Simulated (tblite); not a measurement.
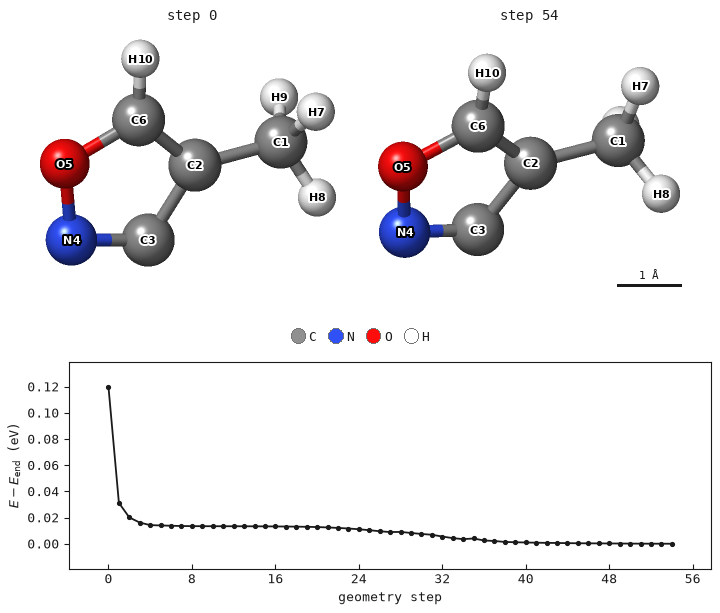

First and last geometry of a relaxation of C4H4NO (multiplicity 2), with the history of the run. Style: ball-and-stick. Shown at a tilt.

Theory: tblite, GFN2-xTB geometry optimisation, gas phase. 

Question: What do the curves and the structures tell?

Answer: It converged. H7 moves most after the best rigid fit: 0.53 Å. Largest moves by element: H 0.53 Å, C 0.27 Å, N 0.22 Å, O 0.08 Å. Among the contacts that change: C3–N4 1.329 → 1.278 Å, C1–C2 1.461 → 1.482 Å, C1–H7 1.104 → 1.087 Å, O5–C6 1.359 → 1.345 Å. Bond angles that change, for instance: C2–C6–H10 134.5° → 131.7°, C3–C2–C6 102.9° → 100.5°, C2–C3–N4 111.9° → 114.2°. Among other motions, torsion angles change about C1–C2 by about 40°. The energy falls by 0.120 eV in 54 geometry steps.

The GFN2-xTB geometry optimisation behind this (10 atoms in its input) took 0.15 s (wall time) on one thread of Arm Neoverse V2, with a peak memory of 0.18 GiB. The host was shared with other jobs.
